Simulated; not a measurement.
Single-point calculation, with input and output: ReRh

ReRh (P4/mmm, 2 atoms in the cell), computed with DFT, r2SCAN, plane waves, PAW, no spin polarisation.

The structure was made by swapping elements on the sites of another compound; it need not be a known phase. Figures and captions count atoms from 1; the log counts them from 0 in places.

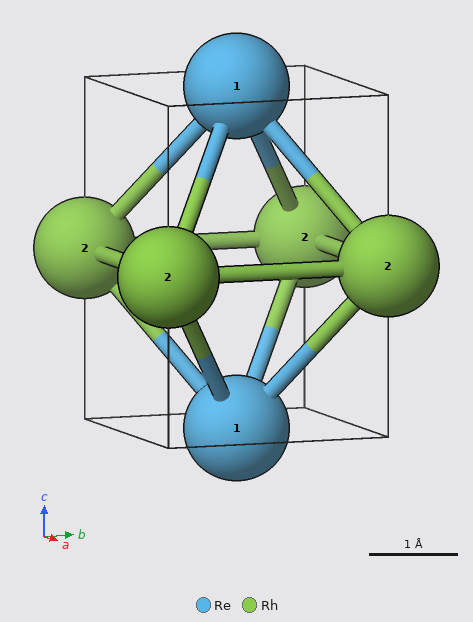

**Figure 1.** The input geometry (ball-and-stick view of the cell of the calculation, seen slightly off an axis; atoms are numbered from 1 in the order of the input).

## Input
```yaml
crystal:
  lattice:
    - [2.6958821175, 0.0, 0.0]
    - [0.0, 2.6958821175, 0.0]
    - [0.0, 0.0, 3.9529243536]
  atoms:
    - { symbol: Re, position: [0.5, 0.5, 0.0] }
    - { symbol: Rh, position: [0.0, 0.0, 0.5] }
kpoints:
  mp_grid: { grid: [20, 20, 14] }
hamiltonian:
  xc: r2scan
scf:
  occupations: { method: gaussian, width: 0.1 }
output:
  forces: true
  eigenvalues: true
  stress: true
```

Machine: 1 thread of Arm Neoverse V1, 24 GiB of memory available, shared host.

Launched with:
```bash
dft run input.yaml --threads 1 --pin off --max-ram 2560MiB --backend cpu --events-out ev --progress --plain --runs-dir out
```

## The program's output
```
Engine: dft, aarch64-unknown-linux-gnu
Pseudopotentials: kind: paw
Pseudopotential: Re, paw, valence charge 15, recommended cutoff 500 eV (meta_gga), Re.paw
Pseudopotential: Rh, paw, valence charge 17, recommended cutoff 500 eV (meta_gga), Rh.paw
Functional definition: r2SCAN
  parameter k0 = 0.174
  parameter k1 = 0.065
  parameter a1 = 4.9479
  exchange = r2scan_x(k0 = k0, k1 = k1, a1 = a1)
  correlation = r2scan_c
Crystal: 2 atoms, lattice volume = 28.729 Å³
Basis set: ecut = 500 eV, 691 PW (Γ), exchange–correlation on 80×80×120 points (64 copies of the dense FFT grid, shifted against one another)
Bands: 20, of which v1, the nominal top of the filled ones, is band 16 counted from 1 (15 counted from 0)
Symmetry: 16 space group operations
Space group: P4/mmm (ITA 123), of the structure as read, at distance tolerance 3.1e-5 Å
k-points: 528 of 5600
Non-local potential: Re, projectors of the file, l = 0: 3, l = 1: 2, l = 2: 2, l = 3: 1
Non-local potential: Rh, projectors of the file, l = 0: 3, l = 1: 2, l = 2: 2, l = 3: 1
PAW form: soft (Blöchl's): semilocal exchange-correlation on the pseudo side does not see the compensation charge
PAW frozen core: Re, regenerated for the run's functional (the file was generated under x = pbe(κ = 0.804, μ = 0.2195149727645171), c = pbe(β = 0.06672455060314922))
PAW frozen core: Rh, regenerated for the run's functional (the file was generated under x = pbe(κ = 0.804, μ = 0.2195149727645171), c = pbe(β = 0.06672455060314922))
PAW one-centre angular grid: Re, 590 points (default); XC on 160 Gauss nodes
PAW one-centre angular grid: Rh, 590 points (default); XC on 160 Gauss nodes
Initial density: superposition of atomic densities (neutral atoms: chi_scale 0, normalization atom), corrected by the library's trained network
Initial wavefunctions: pseudopotential atomic-orbital guess
Functional: x = r2scan, c = r2scan; τ floored in thin density (d = 2e-4 eV/Å³)
SCF iter   1: F=—  HF=-17296.188320 eV  |F-HF|=—  |Δ(HF+E_count)|=         —  Δρ=1.15e-2  dr2=4.31e-2  dr2_τ=7.48e-2  ethr=1.77e-3  ⟨swp⟩=5.1  Hψ=49319  notcnv=0
preconditioner: auto → none  [metal: Δε(μ)=0.004 eV  Ē_g=6.474 eV  σ=0.100 eV  W_gap=0.02  n_scr=6 (ndim 8)  ℏωp=27.7 eV  f_vac=0.000  D(μ)=1.89/eV (n_scr^D=20)  sad-step TF]
SCF iter   2: F=—  HF=-17296.205370 eV  |F-HF|=—  |Δ(HF+E_count)|=   1.71e-2  Δρ=6.94e-3  dr2=5.99e-3  dr2_τ=2.57e-3  ethr=1.35e-4  ⟨swp⟩=1.1  Hψ=15079  notcnv=0
SCF iter   3: F=—  HF=-17296.205960 eV  |F-HF|=—  |Δ(HF+E_count)|=   5.90e-4  Δρ=2.84e-3  dr2=2.76e-3  dr2_τ=3.24e-4  ethr=1.87e-5  ⟨swp⟩=3.0  Hψ=19184  notcnv=0
SCF iter   4: F=—  HF=-17296.206101 eV  |F-HF|=—  |Δ(HF+E_count)|=   1.41e-4  Δρ=5.71e-4  dr2=4.16e-5  dr2_τ=9.92e-6  ethr=8.63e-6  ⟨swp⟩=1.2  Hψ=10848  notcnv=0
SCF iter   5: F=—  HF=-17296.206148 eV  |F-HF|=—  |Δ(HF+E_count)|=   4.72e-5  Δρ=1.33e-4  dr2=3.63e-6  dr2_τ=3.89e-7  ethr=1.30e-7  ⟨swp⟩=2.0  Hψ=14979  notcnv=0
SCF iter   6: F=—  HF=-17296.206152 eV  |F-HF|=—  |Δ(HF+E_count)|=   3.84e-6  Δρ=5.66e-5  dr2=1.64e-6  dr2_τ=2.12e-7  ethr=1.13e-8  ⟨swp⟩=2.3  Hψ=16666  notcnv=0
SCF iter   7: F=-17296.206152 eV  HF=-17296.206152 eV  |F-HF|=9.00e-9  |Δ(HF+E_count)|=   9.95e-8  Δρ=1.75e-5  dr2=7.08e-8  dr2_τ=2.91e-9  ethr=3.13e-10  ⟨swp⟩=3.8  Hψ=42815  notcnv=0
SCF 1 converged in 7 iterations: F = -17296.206152 eV  dr2 = 7.08e-8
  greatest PAW one-centre occupation: 1.000 electrons in one spin orbital (limit 2), on the Re atom at site 0 (counted from 0), in its partial waves of l = 0
SCF converged after 7 iterations
Free energy (F): -17296.206152 eV
Harris-Foulkes:  -17296.206152 eV  (|F-HF|=9.00e-9)
Internal energy: -17296.196723 eV  (E = F + TS)
E sigma→0 (E₀):  -17296.201437 eV
Entropy (-TS):   -0.009429 eV (-4.714 meV/atom)
Fermi energy:    23.148283 eV
--- Per-component energies (eV) ---
  E_band       = -196.301626
  E_kinetic    = 1112.491693
  E_local      = -2373.547797  (includes V_loc(G=0)·N_el)
  E_nonlocal   = 403.693678
  E_hartree    = 845.993234
  E_xc         = -603.227558
  E_vxc        = -654.411165  (∫ρ·V_xc dr)
  E_paw        = -12292.785479  (= ΣΔE_a)
  E_vpaw       = -415.651313  (= ΣTr[D̂ρ^β])
  E_aug_tail   = 0.000614  (compensation charges beyond the density's cutoff)
  E_vtau       = 39.135014  (kinetic-family band-sum trace: ∫τ·v_τ [+ j·A + Jᵃ·Aᵃ] dr)
  E_ewald      = -4387.974278
  E_core_change = -0.840830  (= ΣΔE_core)
  E_smearing   = -0.009429  (= −TS)
  E_closure    = 0.000000  (closes the sum)
  Σ components = -17296.206152   (vs F -17296.206152, Δ=0.00e0)
--- Forces (eV/Å), atoms counted from 1 ---
  atom   1  Re    -0.00000000    -0.00000000    -0.00000000
  atom   2  Rh     0.00000000     0.00000000     0.00000000
  max |Σ_I F_I| component: 1.24e-28 eV/Å
--- Stress (GPa, compression-positive) ---
       -6.994702      -0.000000       0.000000
       -0.000000      -6.994702      -0.000000
        0.000000      -0.000000      -5.481256
  P = ⅓ Tr σ = -6.4902 GPa (-64.902 kbar)
--- Band table (eV; the first three rows and the last of 528) ---
  k-point 0: bands = ["-59.2305", "-58.1318", "-25.3006", "-24.9835", "-24.9835", "-20.4302", "-20.0544", "-20.0544", "13.3835", "16.2408", "16.7715", "19.9656", "20.2791", "20.2791", "22.4306", "22.5177", "25.4223", "25.9475", "25.9475", "26.1369"]
  k-point 1: bands = ["-59.2302", "-58.1321", "-25.2992", "-24.9833", "-24.9833", "-20.4333", "-20.0548", "-20.0548", "13.4528", "16.2793", "16.8027", "19.9120", "20.3152", "20.3152", "22.4384", "22.4409", "25.1770", "25.8395", "25.8395", "26.1236"]
  k-point 2: bands = ["-59.2296", "-58.1329", "-25.2952", "-24.9828", "-24.9828", "-20.4421", "-20.0557", "-20.0557", "13.6565", "16.3897", "16.8957", "19.7570", "20.4214", "20.4214", "22.2170", "22.4604", "24.5379", "25.5414", "25.5414", "26.0861"]
  k-point 527: bands = ["-59.1134", "-58.0574", "-25.3393", "-25.3393", "-25.1853", "-20.7940", "-20.7940", "-20.3118", "17.5274", "17.6884", "18.9233", "18.9233", "19.6247", "19.6247", "21.3208", "23.4344", "24.0015", "28.0165", "32.6446", "32.6446"]
```

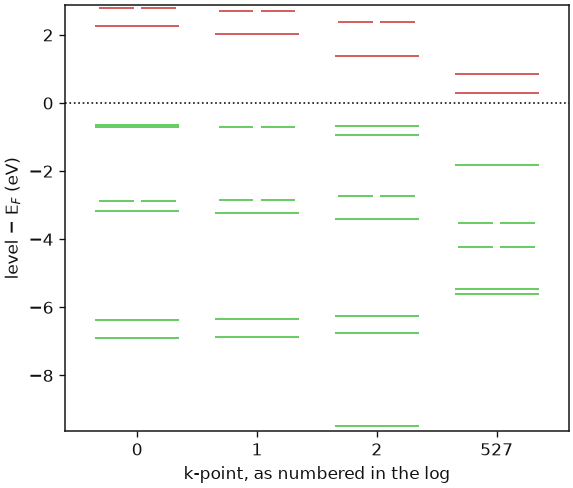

**Figure 2.** Kohn–Sham levels near the Fermi level (dotted) at the few k-points that the log prints; levels within 0.02 eV of each other stand side by side. The system is metallic on the full mesh.

## Summary

```json
{"quantity": "outcome", "value": "converged"}
{"quantity": "space group (tolerance 0.01 Å)", "value": "P4/mmm (123)"}
{"quantity": "electrons treated", "value": "32"}
{"quantity": "free energy", "value": "−17296.2062 eV"}
{"quantity": "Fermi energy", "value": "23.148 eV"}
{"quantity": "gap on the k-point mesh", "value": "none (metallic)"}
{"quantity": "pressure", "value": "−6.49 GPa"}
{"quantity": "largest force (length of the vector)", "value": "under 0.001 eV/Å"}
{"quantity": "wall time", "value": "31 s"}
{"quantity": "peak memory", "value": "0.6 GiB"}
```

Settings chosen away from the usual ones: hamiltonian.xc set to r2scan (from pbe); basis.ecutwfc removed. Spin–orbit coupling is left out, which matters for Re. The cell is under a tension of 6.5 GPa at this level, so it is not at its equilibrium volume.
